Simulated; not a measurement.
La: geometry relaxation

System: La (Im-3m, 1 atom in the cell).
Method: DFT, PBE, PAW with the program's default frozen-core files, scalar-relativistic, no spin polarisation.

The structure was built on a prototype by a generator; it need not be a known phase. It belongs to a series of runs on one base structure; here: cell relaxed at zero pressure. Figures and captions count atoms from 1; the log counts them from 0 in places.

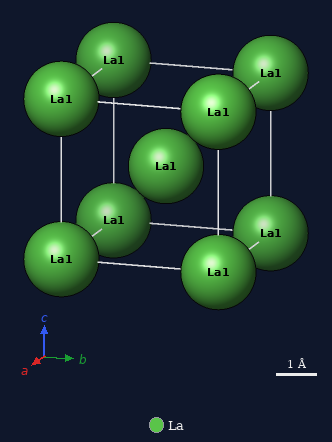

The structure as given in the input (spheres-only view of the cell 2 times as large as that of the calculation, set on its symmetry axes, seen slightly off an axis; atoms are numbered from 1 in the order of the input). An atom can appear more than once, as a periodic image.

The input:
```yaml
crystal:
  lattice:
    - [-2.1053153331, 2.1053153331, 2.1053153331]
    - [2.1053153331, -2.1053153331, 2.1053153331]
    - [2.1053153331, 2.1053153331, -2.1053153331]
  atoms:
    - { symbol: La, position: [0.0, 0.0, 0.0] }
kpoints:
  mp_grid: { grid: [17, 17, 17] }
scf:
  occupations: { method: fermi_dirac, width: 0.05 }
hamiltonian:
  xc: pbe
  pseudopotentials: { kind: paw }
output:
  forces: true
  stress: true
  write_density: true
  write_potential: true
  elf: true
  volumetric_format: npy
relax:
  f_tol: 0.005
  max_steps: 40
  cell: {}
```

Run on 1 thread of Arm Neoverse V2, 112 GiB of memory available, shared host.

Launched with:
```bash
dft run input.yaml --threads 1 --pin off --max-ram 3584MiB --backend cpu --events-out ev --progress --plain --runs-dir out
```

Output:
```
Engine: dft, aarch64-unknown-linux-gnu
Pseudopotentials: kind: paw
Pseudopotential: La, paw, valence charge 11, recommended cutoff 420 eV (normal), La.paw
Functional definition: PBE
  parameter kappa = 0.804
  parameter beta = 0.06672455060314922
  exchange = pbe_x(kappa = kappa, mu = beta*pi^2/3)
  correlation = pbe_c(beta = beta)
Crystal: 1 atoms, lattice volume = 37.326 Å³
Basis set: ecut = 420 eV, 683 PW (Γ), exchange–correlation on 50×50×50 points (8 copies of the dense FFT grid, shifted against one another)
Bands: 10, of which v1, the nominal top of the filled ones, is band 6 counted from 1 (5 counted from 0)
Symmetry: 48 space group operations
Space group: Im-3m (ITA 229), of the structure as read, at distance tolerance 3.3e-5 Å
k-points: 165 of 4913
Non-local potential: La, projectors of the file, l = 0: 3, l = 1: 2, l = 2: 2, l = 3: 3
PAW form: soft (Blöchl's): semilocal exchange-correlation on the pseudo side does not see the compensation charge
PAW one-centre angular grid: La, 590 points (default); XC on 64 Gauss nodes
Initial density: superposition of atomic densities (neutral atoms: chi_scale 0, normalization atom), corrected by the library's trained network
Initial wavefunctions: pseudopotential atomic-orbital guess
Functional: x = pbe(κ = 0.804, μ = 0.2195149727645171), c = pbe(β = 0.06672455060314922)
SCF iter   1: F=—  HF=-6249.976791 eV  |F-HF|=—  |Δ(HF+E_count)|=         —  Δρ=2.50e-3  dr2=1.44e-3  ethr=1.77e-3  ⟨swp⟩=4.3  Hψ=8306  notcnv=0
preconditioner: auto → Kerker (q_TF=auto, 2.226 Å⁻¹)  [metal: Δε(μ)=0.004 eV  Ē_g=12.571 eV  σ=0.050 eV  W_gap=0.02  n_scr=12 (ndim 8)  ℏωp=18.2 eV  f_vac=0.000  D(μ)=3.53/eV (n_scr^D=42)]
SCF iter   2: F=—  HF=-6249.977048 eV  |F-HF|=—  |Δ(HF+E_count)|=   2.57e-4  Δρ=1.31e-3  dr2=3.05e-4  ethr=1.31e-5  ⟨swp⟩=2.0  Hψ=4616  notcnv=0
SCF iter   3: F=—  HF=-6249.977380 eV  |F-HF|=—  |Δ(HF+E_count)|=   3.32e-4  Δρ=2.37e-4  dr2=8.05e-6  ethr=2.77e-6  ⟨swp⟩=2.1  Hψ=3169  notcnv=0
SCF iter   4: F=—  HF=-6249.977417 eV  |F-HF|=—  |Δ(HF+E_count)|=   3.70e-5  Δρ=4.24e-5  dr2=2.87e-7  ethr=7.32e-8  ⟨swp⟩=2.0  Hψ=2583  notcnv=0
iter 5 did not close the SCF: its close was put off for the readings that it lacked (scf_convergence_deferred on its scf_iter line)
SCF iter   5: F=-6249.977417 eV  HF=-6249.977417 eV  |F-HF|=2.09e-8  |Δ(HF+E_count)|=   3.03e-7  Δρ=1.15e-5  dr2=1.81e-8  ethr=2.61e-9  ⟨swp⟩=3.0  Hψ=2633  notcnv=0
SCF iter   6: F=-6249.977417 eV  HF=-6249.977417 eV  |F-HF|=2.03e-10  |Δ(HF+E_count)|=   2.17e-8  Δρ=1.43e-6  dr2=6.22e-10  ethr=1.65e-10  ⟨swp⟩=5.9  Hψ=8406  notcnv=0
SCF 1 converged in 6 iterations: F = -6249.977417 eV  dr2 = 6.22e-10
  greatest PAW one-centre occupation: 0.974 electrons in one spin orbital (limit 2), on the La atom at site 0 (counted from 0), in its partial waves of l = 0
relax step   1: F+E_penalty+E_count = -6249.97741699 eV  Δ(F+E_penalty+E_count) = +0.000e0 eV  max|allowed force component| = 0.000e0 eV/Å  Δτ_max = 0.0000 Å  P = +0.324 GPa  Ω = 37.326 Å³  (6 SCF iters, dr2 threshold 1.00e-7 eV, accepted)
Crystal: 1 atoms, lattice volume = 37.617 Å³
Initial density: handed on by an earlier stage of this run
Initial wavefunctions: those handed on with the density
iter 1 solved again at ethr=4.59e-7 eV; its pass at ethr=3.10e-3 eV (dr2=5.05e-5 eV) is discarded
SCF iter   1: F=—  HF=-6249.977812 eV  |F-HF|=—  |Δ(HF+E_count)|=         —  Δρ=3.38e-4  dr2=5.00e-5  ethr=4.59e-7  ⟨swp⟩=2.0  Hψ=16819  notcnv=0
preconditioner: auto → Kerker (q_TF=auto, 2.223 Å⁻¹)  [metal: Δε(μ)=0.003 eV  Ē_g=12.537 eV  σ=0.050 eV  W_gap=0.01  n_scr=12 (ndim 8)  ℏωp=18.2 eV  f_vac=0.000  D(μ)=3.57/eV (n_scr^D=42)]
SCF iter   2: F=—  HF=-6249.977814 eV  |F-HF|=—  |Δ(HF+E_count)|=   1.29e-6  Δρ=1.70e-4  dr2=1.29e-5  ethr=4.55e-7  ⟨swp⟩=1.6  Hψ=1808  notcnv=0
SCF iter   3: F=—  HF=-6249.977809 eV  |F-HF|=—  |Δ(HF+E_count)|=   4.90e-6  Δρ=1.78e-5  dr2=5.97e-8  ethr=9.09e-10  ⟨swp⟩=7.9  Hψ=10102  notcnv=0
SCF iter   4: F=-6249.977809 eV  HF=-6249.977809 eV  |F-HF|=1.72e-9  |Δ(HF+E_count)|=   5.54e-8  Δρ=3.77e-6  dr2=6.54e-9  ethr=5.42e-10  ⟨swp⟩=7.2  Hψ=8072  notcnv=0
SCF 2 converged in 4 iterations: F = -6249.977809 eV  dr2 = 6.54e-9
relax step   2: F+E_penalty+E_count = -6249.97780892 eV  Δ(F+E_penalty+E_count) = -3.919e-4 eV  max|allowed force component| = 0.000e0 eV/Å  Δτ_max = 0.0000 Å  P = +0.116 GPa  Ω = 37.617 Å³  energy of the carried Pulay correction = -6.392e-6 eV  (4 SCF iters, dr2 threshold 1.00e-7 eV, accepted)
Crystal: 1 atoms, lattice volume = 37.782 Å³
iter 1 solved again at ethr=1.49e-7 eV; its pass at ethr=3.10e-3 eV (dr2=1.64e-5 eV) is discarded
SCF iter   1: F=—  HF=-6249.977856 eV  |F-HF|=—  |Δ(HF+E_count)|=         —  Δρ=1.92e-4  dr2=1.63e-5  ethr=1.49e-7  ⟨swp⟩=2.1  Hψ=16830  notcnv=0
preconditioner: auto → Kerker (q_TF=auto, 2.221 Å⁻¹)  [metal: Δε(μ)=0.007 eV  Ē_g=12.536 eV  σ=0.050 eV  W_gap=0.03  n_scr=12 (ndim 8)  ℏωp=18.1 eV  f_vac=0.000  D(μ)=3.58/eV (n_scr^D=42)]
SCF iter   2: F=—  HF=-6249.977867 eV  |F-HF|=—  |Δ(HF+E_count)|=   1.16e-5  Δρ=9.63e-5  dr2=4.17e-6  ethr=1.48e-7  ⟨swp⟩=1.6  Hψ=1806  notcnv=0
SCF iter   3: F=—  HF=-6249.977866 eV  |F-HF|=—  |Δ(HF+E_count)|=   1.58e-6  Δρ=1.03e-5  dr2=2.07e-8  ethr=3.08e-10  ⟨swp⟩=7.3  Hψ=9893  notcnv=0
SCF iter   4: F=-6249.977866 eV  HF=-6249.977866 eV  |F-HF|=3.30e-10  |Δ(HF+E_count)|=   1.83e-8  Δρ=2.11e-6  dr2=2.00e-9  ethr=1.88e-10  ⟨swp⟩=6.9  Hψ=7756  notcnv=0
SCF 3 converged in 4 iterations: F = -6249.977866 eV  dr2 = 2.00e-9
relax step   3: F+E_penalty+E_count = -6249.97786583 eV  Δ(F+E_penalty+E_count) = -5.691e-5 eV  max|allowed force component| = 0.000e0 eV/Å  Δτ_max = 0.0000 Å  P = +0.001 GPa  Ω = 37.782 Å³  energy of the carried Pulay correction = -1.000e-5 eV  (4 SCF iters, dr2 threshold 3.39e-8 eV, accepted)
Initial wavefunctions: pseudopotential atomic-orbital guess (no wavefunctions were taken with the density)
iter 1 solved again at ethr=5.21e-8 eV; its pass at ethr=3.10e-3 eV (dr2=5.73e-6 eV) is discarded
SCF iter   1: F=—  HF=-6249.977859 eV  |F-HF|=—  |Δ(HF+E_count)|=         —  Δρ=3.69e-6  dr2=2.17e-9  ethr=5.21e-8  ⟨swp⟩=3.0  Hψ=13436  notcnv=0
preconditioner: auto → Kerker (q_TF=auto, 2.221 Å⁻¹)  [metal: Δε(μ)=0.006 eV  Ē_g=12.538 eV  σ=0.050 eV  W_gap=0.03  n_scr=12 (ndim 8)  ℏωp=18.1 eV  f_vac=0.000  D(μ)=3.58/eV (n_scr^D=42)]
SCF iter   2: F=—  HF=-6249.977875 eV  |F-HF|=—  |Δ(HF+E_count)|=   1.59e-5  Δρ=2.08e-6  dr2=7.38e-10  ethr=1.98e-11  ⟨swp⟩=2.2  Hψ=2623  notcnv=0
SCF iter   3: F=—  HF=-6249.977875 eV  |F-HF|=—  |Δ(HF+E_count)|=  4.74e-10  Δρ=2.92e-7  dr2=2.45e-11  ethr=6.71e-12  ⟨swp⟩=2.6  Hψ=2617  notcnv=0
SCF iter   4: F=-6249.977875 eV  HF=-6249.977875 eV  |F-HF|=5.46e-12  |Δ(HF+E_count)|=  1.18e-11  Δρ=1.06e-7  dr2=3.28e-12  ethr=1.00e-12  ⟨swp⟩=6.4  Hψ=7099  notcnv=0
SCF 4 converged in 4 iterations: F = -6249.977875 eV  dr2 = 3.28e-12
relax step   4: F+E_penalty+E_count = -6249.97787507 eV  Δ(F+E_penalty+E_count) = -9.244e-6 eV  max|allowed force component| = 0.000e0 eV/Å  Δτ_max = 0.0000 Å  P = +0.001 GPa  Ω = 37.782 Å³  stress off target by 1.14e-3 GPa  SCF on the basis re-selected at this cell (its energy is not comparable with the rows above)  (4 SCF iters)
```

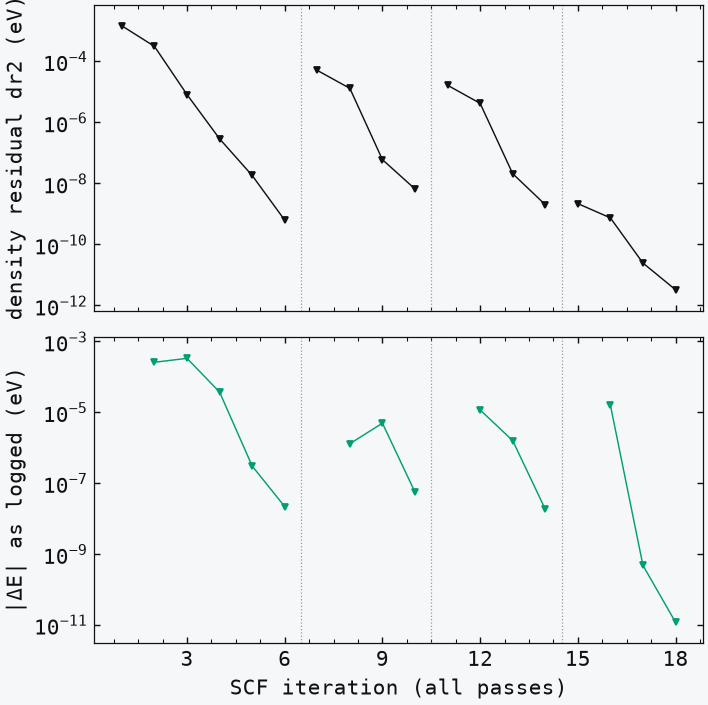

Convergence of the self-consistent field: density residual dr2 and size of the energy change against the SCF iteration. The dotted lines part the SCF passes of the relaxation: geometry steps, rejected trials and re-solves on a re-selected basis. The passes take 6, 4, 4 and 4 iterations.

```
basis re-selected at this cell: Δ(F+E_penalty+E_count) = -9.244e-6 eV, ΔP = -0.000 GPa vs the last step (what re-selecting the basis moved, of the pressure what is left beyond the Pulay correction that the steps carried, after the strain that the cell walked since its last selection, with what the two solves' SCF thresholds leave and, on support functions, any second-order correction that the steps lacked; it is no measure of the basis error at this ecutwfc). This SCF's stress stands 1.14e-3 GPa from its target on what of the cell is left free (relax.cell.stress_tol is 5.00e-2 GPa) and its largest allowed force component is 0.00e0 eV/Å (relax.f_tol is 5.00e-3 eV/Å): within both
SCF converged after 4 iterations
Free energy (F): -6249.977875 eV
Harris-Foulkes:  -6249.977875 eV  (|F-HF|=5.46e-12)
Internal energy: -6249.949942 eV  (E = F + TS)
E sigma→0 (E₀):  -6249.963909 eV
Entropy (-TS):   -0.027933 eV (-27.933 meV/atom)
Fermi energy:    10.816968 eV
--- Per-component energies (eV) ---
  E_band       = -47.923591
  E_kinetic    = 192.778180
  E_local      = -339.667277  (includes V_loc(G=0)·N_el)
  E_nonlocal   = 94.471169
  E_hartree    = 107.228739
  E_xc         = -139.139492
  E_vxc        = -147.309650  (∫ρ·V_xc dr)
  E_paw        = -5415.705692  (= ΣΔE_a)
  E_vpaw       = -62.653487  (= ΣTr[D̂ρ^β])
  E_aug_tail   = -0.000000  (compensation charges beyond the density's cutoff)
  E_ewald      = -749.915568
  E_smearing   = -0.027933  (= −TS)
  E_closure    = 0.000000  (closes the sum)
  Σ components = -6249.977875   (vs F -6249.977875, Δ=0.00e0)
--- Forces (eV/Å), atoms counted from 1 ---
  atom   1  La     0.00000000    -0.00000000    -0.00000000
  max |Σ_I F_I| component: 3.12e-31 eV/Å
--- Stress (GPa, compression-positive) ---
        0.001143       0.000000       0.000000
       -0.000000       0.001143      -0.000000
       -0.000000       0.000000       0.001143
  P = ⅓ Tr σ = 0.0011 GPa (0.011 kbar)
--- Band table (eV; the first three rows and the last of 165) ---
  k-point 0: bands = ["-22.0959", "-5.0826", "-5.0826", "-5.0826", "7.5951", "12.2166", "12.2166", "12.2166", "12.2860", "12.2860"]
  k-point 1: bands = ["-22.0895", "-5.1331", "-5.0973", "-5.0832", "7.7041", "12.0230", "12.0302", "12.2133", "12.3166", "12.4280"]
  k-point 2: bands = ["-22.0710", "-5.2747", "-5.1390", "-5.0849", "8.0101", "11.7644", "11.7801", "12.2051", "12.3806", "12.5496"]
  k-point 164: bands = ["-21.7662", "-5.9719", "-5.9625", "-5.9625", "8.9997", "9.0274", "12.3483", "12.5005", "12.5005", "12.5011"]
--- Relaxed structure (3 steps of the walk, 3 accepted, 1 SCFs on fresh bases) ---
  F+E_penalty+E_count = -6249.97787507 eV   max|allowed force component| = 0.000e0 eV/Å   (the final SCF, on the basis selected at the relaxed cell)
  cell:  # Å, volume = 37.7819 Å³
    - [-2.113852719623189, 2.113852719623189, 2.113852719623189]
    - [2.113852719623189, -2.113852719623189, 2.113852719623189]
    - [2.113852719623189, 2.113852719623189, -2.113852719623189]
  atoms:
    - { symbol: La, position: [0.0, 0.0, 0.0] }
```

File rho_z.tsv:
```
# z_ang	rho[e/angstrom^3]
# format = dft-planar-average/11
# lattice	-2.113852720	2.113852720	2.113852720
# lattice	2.113852720	-2.113852720	2.113852720
# lattice	2.113852720	2.113852720	-2.113852720
# sites	1
# site	57	0.000000000	0.000000000	0.000000000
0.000000	4.908575e-1
0.146452	4.865650e-1
0.292904	4.732825e-1
0.439356	4.494620e-1
0.585808	4.127229e-1
0.732260	3.623703e-1
0.878712	3.024200e-1
1.025164	2.414125e-1
1.171616	1.883500e-1
1.318068	1.484289e-1
1.464520	1.220511e-1
1.610972	1.068148e-1
1.757424	9.999694e-2
1.903876	9.999694e-2
2.050328	1.068148e-1
2.196780	1.220511e-1
2.343232	1.484289e-1
2.489684	1.883500e-1
2.636136	2.414125e-1
2.782588	3.024200e-1
2.929040	3.623703e-1
3.075492	4.127229e-1
3.221944	4.494620e-1
3.368396	4.732825e-1
3.514848	4.865650e-1
```

Trajectory as extended XYZ (Å, eV, eV/Å), 4 frames, from step=1 to step=4:
```
1
Lattice="-2.1053 2.1053 2.1053 2.1053 -2.1053 2.1053 2.1053 2.1053 -2.1053" Properties=species:S:1:pos:R:3:forces:R:3 step=1 energy=-6249.97742 pressure_GPa=0.32
La    0.0000    0.0000    0.0000    0.0000   0.0000   0.0000
1
Lattice="-2.1108 2.1108 2.1108 2.1108 -2.1108 2.1108 2.1108 2.1108 -2.1108" Properties=species:S:1:pos:R:3:forces:R:3 step=2 energy=-6249.97781 pressure_GPa=0.12
La    0.0000    0.0000    0.0000    0.0000   0.0000   0.0000
1
Lattice="-2.1139 2.1139 2.1139 2.1139 -2.1139 2.1139 2.1139 2.1139 -2.1139" Properties=species:S:1:pos:R:3:forces:R:3 step=3 energy=-6249.97787 pressure_GPa=0.00
La    0.0000    0.0000    0.0000    0.0000   0.0000   0.0000
1
Lattice="-2.1139 2.1139 2.1139 2.1139 -2.1139 2.1139 2.1139 2.1139 -2.1139" Properties=species:S:1:pos:R:3:forces:R:3 step=4 energy=-6249.97787 pressure_GPa=0.00
La    0.0000    0.0000    0.0000    0.0000   0.0000   0.0000
```

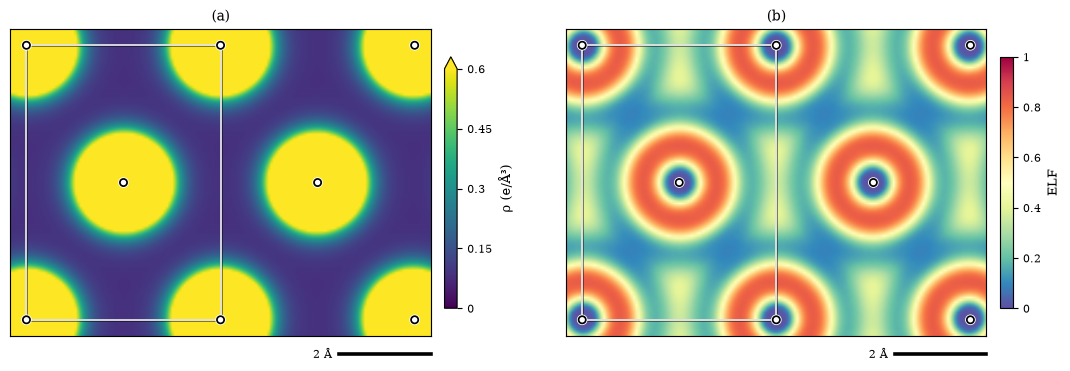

(a) valence charge density (pseudo); (b) ELF on the (101̄) plane of the conventional cell. Circles mark the nuclei in the plane (La). La–La (3.66 Å): ρ is about 0.09 e/Å³ halfway; the ELF is about 0.10 at the midpoint; no localised pair between them. Away from the nuclei the density in this plane falls to 0.08 e/Å³ at its lowest. The strong features right at La lie inside the PAW spheres (semicore, d or f shells) and say nothing about bonding. Core electrons are frozen (PAW), so the fields are smoothed inside the atomic spheres.

Key numbers:

```tsv
quantity	value
outcome	converged
space group (tolerance 0.01 Å)	Im-3m (229)
electrons treated	11
free energy	−6249.9779 eV
Fermi energy	10.817 eV
pressure	0.00 GPa
final volume	37.78 Å³
largest force (length of the vector) at the end	under 0.001 eV/Å
final cell	a = 3.661 Å, b = 3.661 Å, c = 3.661 Å, α = 109.47°, β = 109.47°, γ = 109.47°
wall time	12 s
peak memory	0.37 GiB
```
